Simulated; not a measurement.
# Si₅H₁₂ (charge +1): geometry relaxation (part 1 of 2)

- system: Si₅H₁₂, charge +1, multiplicity 2
- method: wB97X-V/def2-SVP, UKS

The geometry comes from this level: PBE0-D4/def2-TZVP. Figures and captions count atoms from 1; the log counts them from 0 in places.

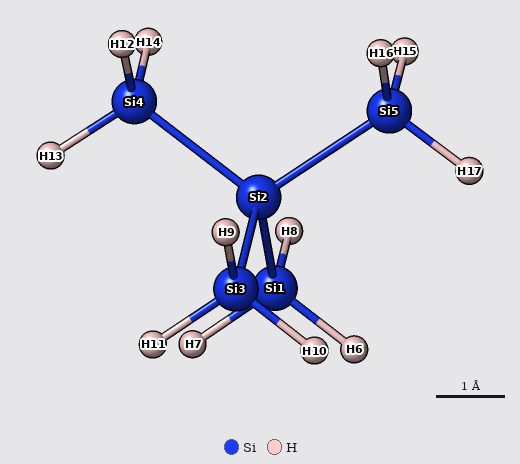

Figure 1. The starting structure (ball-and-stick view, seen at an oblique angle; atoms are numbered from 1 in the order of the input). Bond lengths as drawn: H–Si 1.49 Å and Si–Si 2.34 Å.

The input
```yaml
crystal:
  periodic: [false, false, false]
  atoms:
    - {symbol: Si, position_ang: [-0.373100, 1.166600, -1.986100]}
    - {symbol: Si, position_ang: [-0.001900, -0.001100, 0.002500]}
    - {symbol: Si, position_ang: [2.215500, 0.293800, 0.674300]}
    - {symbol: Si, position_ang: [-0.416100, -2.274200, -0.339800]}
    - {symbol: Si, position_ang: [-1.431100, 0.812800, 1.661200]}
    - {symbol: H, position_ang: [-0.119200, 2.618800, -1.784800]}
    - {symbol: H, position_ang: [0.535400, 0.667300, -3.053500]}
    - {symbol: H, position_ang: [-1.780200, 0.986300, -2.434900]}
    - {symbol: H, position_ang: [2.471100, -0.440400, 1.942900]}
    - {symbol: H, position_ang: [2.498300, 1.738000, 0.893800]}
    - {symbol: H, position_ang: [3.142700, -0.220400, -0.369500]}
    - {symbol: H, position_ang: [-0.165900, -3.037900, 0.912300]}
    - {symbol: H, position_ang: [0.474100, -2.804800, -1.407600]}
    - {symbol: H, position_ang: [-1.830700, -2.482700, -0.751100]}
    - {symbol: H, position_ang: [-2.850200, 0.623200, 1.256500]}
    - {symbol: H, position_ang: [-1.199600, 0.090200, 2.941100]}
    - {symbol: H, position_ang: [-1.188300, 2.264000, 1.882700]}
basis:
  gaussian: {orbitals: def2-SVP}
total_charge: 1
magnetization: {spin_polarized: true, initial_magnetization: 1}
hamiltonian: {xc: {name: wB97X-V}}
relax: {}
```

Run on 1 thread of Arm Neoverse V1, 24 GiB of memory available, shared host.

Launched with:
```bash
dft run job.yaml --threads 1 --pin off --max-ram 3480MiB --events-out events.jsonl --progress --plain --runs-dir runs
```

Log
```
The last accepted step is kept in runs//last_step.txt (removed where the run ends without a failure and the disk answers)
Functional definition: wB97X-V
  name "wB97X-V"
  parameter omega = 0.3/bohr
  parameter cx = 0.167
  parameter cx1 = 0.603
  parameter cx2 = 1.194
  parameter css0 = 0.556
  parameter css1 = -0.257
  parameter cos0 = 1.219
  parameter cos1 = -1.850
  parameter b = 6.0
  parameter c = 0.01
  exchange = spin_sum(e_x_unif_sr(omega)*poly(b97_u_x, 1 - cx, cx1, cx2)) + cx*exact_x_sr(omega) + exact_x_lr(omega)
  correlation = spin_sum(e_c_pw_same_spin*poly(b97_u_same, css0, css1))
      + integral(e_c_pw_opposite_spin*poly(b97_u_opposite, cos0, cos1)) + vv10(b, c)
1535 factors; integrals over basis functions are off by at most 2.7e-4 eV
687 factors; integrals over basis functions are off by at most 3.5e-7 eV
mean field evaluation 1: about -39554.1013 eV, gradient 8.5e0 eV
mean field evaluation 2: about -39554.8509 eV, gradient 2.8e0 eV
mean field evaluation 4: about -39554.9656 eV, gradient 3.4e-1 eV
mean field evaluation 8: about -39554.9917 eV, gradient 6.9e-2 eV
mean field evaluation 16: about -39554.9934 eV, gradient 2.9e-2 eV
mean field evaluation 32: about -39554.8972 eV, gradient 2.7e0 eV
mean field -39554.99813520 eV, -1453.6193701277 hartree, gradient 6.7e-6 eV, S^2 0.759895; 4 other end points of the search recorded, 0 dependent functions left out
the calculation of the forces begins
reference -39554.99813261 eV, -1453.6193700326 hartree; 41, 40 occupied and 109, 110 virtual orbitals, 1535 factors
relax step   1: F+E_penalty+E_count = -39554.99813520 eV  Δ(F+E_penalty+E_count) = +0.000e0 eV  max|allowed force component| = 1.535e0 eV/Å  Δτ_max = 0.0000 Å  (211 SCF iters, accepted)
these checks for a lower state are left out or cut short: starts, cluster_reference, orbital_swaps, neighbouring_geometries, increment
1535 factors; integrals over basis functions are off by at most 3.0e-4 eV
687 factors; integrals over basis functions are off by at most 3.5e-7 eV
mean field -39555.54522701 eV, -1453.6394753812 hartree, gradient 1.6e-5 eV, S^2 0.758381; 0 other end points of the search recorded, 0 dependent functions left out
[... from here on the field's lines of each further geometry are left out, up to the last ...]
relax step   2: F+E_penalty+E_count = -39555.54522701 eV  Δ(F+E_penalty+E_count) = -5.471e-1 eV  max|allowed force component| = 5.832e-1 eV/Å  Δτ_max = 0.1947 Å  (42 SCF iters, accepted)
relax step   3: F+E_penalty+E_count = -39555.62427252 eV  Δ(F+E_penalty+E_count) = -7.905e-2 eV  max|allowed force component| = 1.267e-1 eV/Å  Δτ_max = 0.0527 Å  (43 SCF iters, accepted)
relax step   4: F+E_penalty+E_count = -39555.69495465 eV  Δ(F+E_penalty+E_count) = -7.068e-2 eV  max|allowed force component| = 1.588e-1 eV/Å  Δτ_max = 0.1706 Å  (42 SCF iters, accepted)
relax step   5: F+E_penalty+E_count = -39555.75785998 eV  Δ(F+E_penalty+E_count) = -6.291e-2 eV  max|allowed force component| = 1.653e-1 eV/Å  Δτ_max = 0.1904 Å  (41 SCF iters, accepted)
relax step   6: F+E_penalty+E_count = -39555.78374147 eV  Δ(F+E_penalty+E_count) = -2.588e-2 eV  max|allowed force component| = 2.351e-1 eV/Å  Δτ_max = 0.1936 Å  (37 SCF iters, accepted)
relax step   7: F+E_penalty+E_count = -39555.80075646 eV  Δ(F+E_penalty+E_count) = -1.701e-2 eV  max|allowed force component| = 2.024e-1 eV/Å  Δτ_max = 0.0708 Å  (39 SCF iters, accepted)
relax step   8: F+E_penalty+E_count = -39555.81377940 eV  Δ(F+E_penalty+E_count) = -1.302e-2 eV  max|allowed force component| = 1.969e-1 eV/Å  Δτ_max = 0.1411 Å  (36 SCF iters, accepted)
relax step   9: F+E_penalty+E_count = -39555.82660277 eV  Δ(F+E_penalty+E_count) = -1.282e-2 eV  max|allowed force component| = 2.375e-1 eV/Å  Δτ_max = 0.0729 Å  (32 SCF iters, accepted)
relax step  10: F+E_penalty+E_count = -39555.83819826 eV  Δ(F+E_penalty+E_count) = -1.160e-2 eV  max|allowed force component| = 1.192e-1 eV/Å  Δτ_max = 0.0800 Å  (35 SCF iters, accepted)
relax step  11: F+E_penalty+E_count = -39555.85031663 eV  Δ(F+E_penalty+E_count) = -1.212e-2 eV  max|allowed force component| = 1.691e-1 eV/Å  Δτ_max = 0.1951 Å  (37 SCF iters, accepted)
relax step  12: F+E_penalty+E_count = -39555.85503316 eV  Δ(F+E_penalty+E_count) = -4.717e-3 eV  max|allowed force component| = 1.346e-1 eV/Å  Δτ_max = 0.0554 Å  (34 SCF iters, accepted)
relax step  13: F+E_penalty+E_count = -39555.85994476 eV  Δ(F+E_penalty+E_count) = -4.912e-3 eV  max|allowed force component| = 6.718e-2 eV/Å  Δτ_max = 0.0602 Å  (34 SCF iters, accepted)
relax step  14: F+E_penalty+E_count = -39555.86326737 eV  Δ(F+E_penalty+E_count) = -3.323e-3 eV  max|allowed force component| = 1.089e-1 eV/Å  Δτ_max = 0.0954 Å  (36 SCF iters, accepted)
relax step  15: F+E_penalty+E_count = -39555.86503032 eV  Δ(F+E_penalty+E_count) = -1.763e-3 eV  max|allowed force component| = 9.776e-2 eV/Å  Δτ_max = 0.0730 Å  (32 SCF iters, accepted)
relax step  16: F+E_penalty+E_count = -39555.86668444 eV  Δ(F+E_penalty+E_count) = -1.654e-3 eV  max|allowed force component| = 9.085e-2 eV/Å  Δτ_max = 0.0492 Å  (33 SCF iters, accepted)
relax step  17: F+E_penalty+E_count = -39555.86775261 eV  Δ(F+E_penalty+E_count) = -1.068e-3 eV  max|allowed force component| = 5.115e-2 eV/Å  Δτ_max = 0.0344 Å  (33 SCF iters, accepted)
relax step  18: F+E_penalty+E_count = -39555.86806273 eV  Δ(F+E_penalty+E_count) = -3.101e-4 eV  max|allowed force component| = 3.260e-2 eV/Å  Δτ_max = 0.0175 Å  (33 SCF iters, accepted)
relax step  19: F+E_penalty+E_count = -39555.86819441 eV  Δ(F+E_penalty+E_count) = -1.317e-4 eV  max|allowed force component| = 1.168e-2 eV/Å  Δτ_max = 0.0063 Å  (32 SCF iters, accepted)
the calculation of the forces begins
reference -39555.86824148 eV, -1453.6513459440 hartree; 41, 40 occupied and 109, 110 virtual orbitals, 1535 factors
relax step  20: F+E_penalty+E_count = -39555.86824401 eV  Δ(F+E_penalty+E_count) = -4.960e-5 eV  max|allowed force component| = 2.706e-3 eV/Å  Δτ_max = 0.0045 Å  (31 SCF iters, accepted)
1535 factors; integrals over basis functions are off by at most 3.3e-4 eV
687 factors; integrals over basis functions are off by at most 3.5e-7 eV
mean field evaluation 192: about -39555.8682 eV, gradient 6.7e-5 eV
```

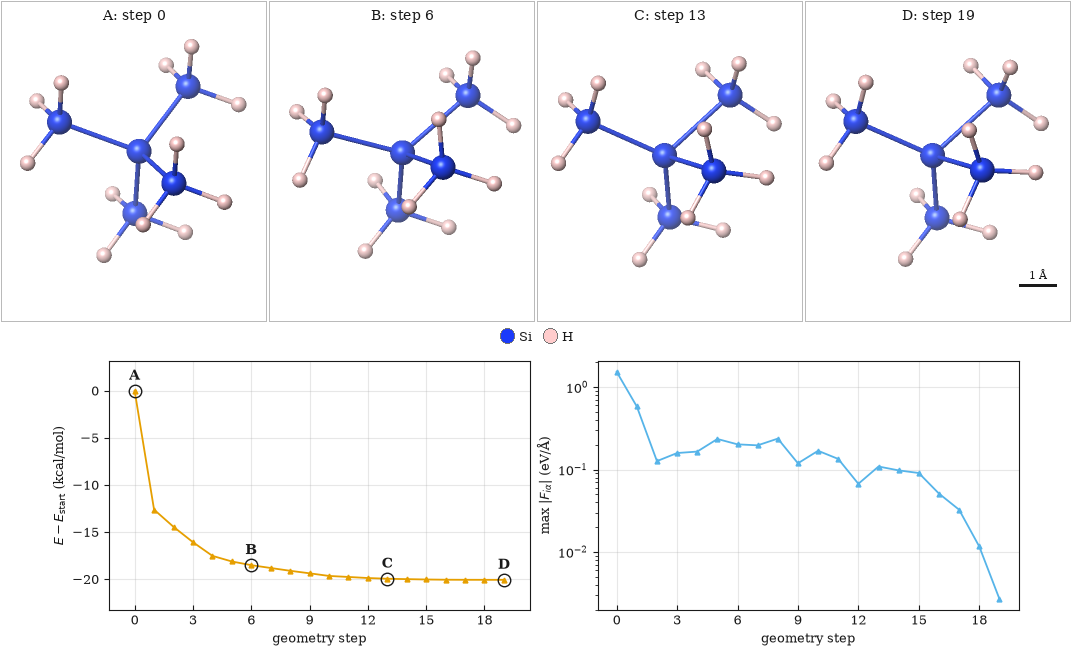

Figure 2. Frames of the relaxation (ball-and-stick view, seen at a tilt) above the curves, on which the letters mark them (the first geometry is step 0 here and step 1 in the log).

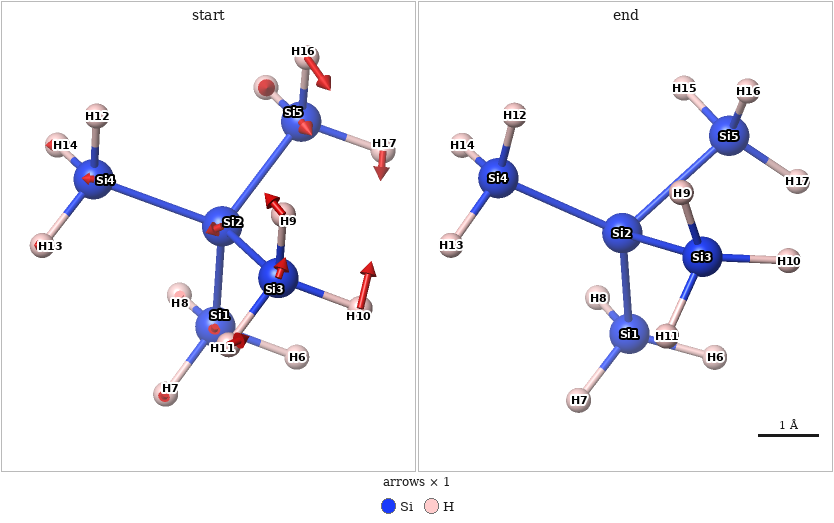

Figure 3. Before (left) and after (right) the relaxation, at one scale (ball-and-stick view, seen at a tilt). The red arrows give the displacements, at true length. The largest move after the best rigid fit is that of H10, 0.84 Å. By element the largest moves are H 0.84 Å, Si 0.38 Å. Among the contacts that change: Si2–Si5 2.336 → 2.455 Å, Si2–Si3 2.336 → 2.455 Å, Si1–Si2 2.336 → 2.360 Å, Si3–H10 1.488 → 1.483 Å. Among the angles that change: Si3–Si2–Si5 109.4° → 81.1°, Si2–Si5–H15 110.2° → 95.6°, Si1–Si2–Si4 109.5° → 120.8°. Over 19 geometry steps the energy falls by 20.1 kcal/mol. The largest force component goes from 1.5 to 0.0027 eV/Å. (Atoms are counted from 1 in the order of the input.)

```
mean field -39555.86824401 eV, -1453.6513460368 hartree, gradient 1.4e-5 eV, S^2 0.755942; 1 other end points of the search recorded, 0 dependent functions left out
the calculation of the forces begins
reference -39555.86824148 eV, -1453.6513459440 hartree; 41, 40 occupied and 109, 110 virtual orbitals, 1535 factors
Total energy: -39555.86824148 eV, -1453.6513459440 hartree
Atom 0 at    -0.487437     1.243116    -2.163482 Å, force    -0.000156    -0.000524    -0.000377 eV/Å
Atom 1 at    -0.098308    -0.137297    -0.288885 Å, force    -0.002706    -0.001342    -0.000901 eV/Å
Atom 2 at     1.967609     0.327692     0.952950 Å, force     0.000771    -0.002311     0.001503 eV/Å
Atom 3 at    -0.390302    -2.475562    -0.426953 Å, force     0.001931    -0.000216     0.000444 eV/Å
Atom 4 at    -1.078254     0.928132     1.694341 Å, force     0.002613     0.000916    -0.001517 eV/Å
Atom 5 at    -0.168340     2.639296    -1.765310 Å, force     0.001190    -0.000695    -0.000275 eV/Å
Atom 6 at     0.411138     0.740399    -3.236428 Å, force    -0.001609     0.001759    -0.000283 eV/Å
Atom 7 at    -1.923287     1.072140    -2.509810 Å, force     0.000261     0.000903     0.000389 eV/Å
Atom 8 at     2.095938    -0.747456     1.964588 Å, force     0.000735     0.000838    -0.000551 eV/Å
Atom 9 at     1.935760     1.697362     1.520038 Å, force    -0.000745    -0.000135    -0.000464 eV/Å
Atom 10 at     2.878086     0.186923    -0.221372 Å, force     0.000313     0.000710    -0.000093 eV/Å
Atom 11 at    -0.110913    -3.040852     0.919188 Å, force    -0.001594     0.000020     0.000324 eV/Å
Atom 12 at     0.578905    -2.952919    -1.448455 Å, force     0.000522     0.000107     0.000465 eV/Å
Atom 13 at    -1.799963    -2.689380    -0.849352 Å, force     0.000667    -0.000257    -0.000405 eV/Å
Atom 14 at    -2.458093     0.403675     1.474509 Å, force    -0.002289    -0.001065    -0.000105 eV/Å
Atom 15 at    -0.436414     0.414671     2.928328 Å, force    -0.000105     0.000134     0.001867 eV/Å
Atom 16 at    -0.935323     2.389558     1.496108 Å, force     0.000202     0.001157    -0.000020 eV/Å
Dipole moment:     0.097553     0.138701     0.290250 e Å
```

Trajectory as extended XYZ (Å, eV, eV/Å), 13 of the 20 frames kept, from step=1 to step=20
```
17
Properties=species:S:1:pos:R:3:forces:R:3 step=1 energy=-39554.99814
Si   -0.3731    1.1666   -1.9861   -1.0416   0.5116  -1.3070
Si   -0.0019   -0.0011    0.0025   -0.0369   0.0022  -0.0458
Si    2.2155    0.2938    0.6743    1.3585  -0.2892   1.1464
Si   -0.4161   -2.2742   -0.3398    0.3432  -1.5352  -0.8071
Si   -1.4311    0.8128    1.6612   -0.5954   1.3127   1.0425
H    -0.1192    2.6188   -1.7848    0.1131  -0.0258   0.4382
H     0.5354    0.6673   -3.0535    0.2117  -0.3178   0.2534
H    -1.7802    0.9863   -2.4349   -0.0087  -0.0754   0.1111
H     2.4711   -0.4404    1.9429   -0.1317  -0.0342  -0.0143
H     2.4983    1.7380    0.8938   -0.4250   0.1560  -0.1086
H     3.1427   -0.2204   -0.3695   -0.3279  -0.1411  -0.3012
H    -0.1659   -3.0379    0.9123    0.1208   0.3540   0.2548
H     0.4741   -2.8048   -1.4076    0.0430   0.1294  -0.0017
H    -1.8307   -2.4827   -0.7511   -0.1292   0.4488   0.0079
H    -2.8502    0.6232    1.2565    0.0844  -0.2011  -0.4152
H    -1.1996    0.0902    2.9411    0.3290  -0.2756  -0.1549
H    -1.1883    2.2640    1.8827    0.0928  -0.0193  -0.0986
17
Properties=species:S:1:pos:R:3:forces:R:3 step=3 energy=-39555.62427
Si   -0.5424    1.1464   -2.0387    0.0958   0.0680  -0.0439
Si   -0.0055   -0.0007   -0.0023   -0.0566   0.0032  -0.0724
Si    2.2399    0.2031    0.8285    0.1267   0.0646  -0.0205
Si   -0.3034   -2.3367   -0.4638   -0.0621  -0.0823   0.0767
Si   -1.3947    0.9863    1.6888   -0.0721  -0.0540   0.0983
H    -0.2236    2.5638   -1.6929   -0.0527  -0.0810  -0.0436
H     0.4480    0.5613   -2.9914   -0.0916   0.0373   0.0356
H    -1.9524    0.9377   -2.4464   -0.0089  -0.0435   0.0617
H     2.4473   -0.5439    2.0920   -0.0767  -0.0208  -0.0077
H     2.3734    1.6832    0.9765   -0.0022  -0.1025   0.0184
H     3.0336   -0.3267   -0.3203   -0.0427   0.0142   0.0919
H    -0.0432   -2.9600    0.8679    0.0018   0.0129  -0.1059
H     0.6019   -2.8196   -1.5338    0.0261   0.0722  -0.0044
H    -1.7491   -2.3822   -0.8372    0.1006  -0.0119  -0.0015
H    -2.7593    0.7002    1.1530    0.0824   0.0462   0.0343
H    -1.0708    0.1560    2.8869   -0.0205   0.0856  -0.0604
H    -1.1188    2.4311    1.8732    0.0526  -0.0082  -0.0566
```

The run behind this (17 atoms in its input) took 25 min of wall time on one thread of Arm Neoverse V1. The machine was shared, and the program was a development build.
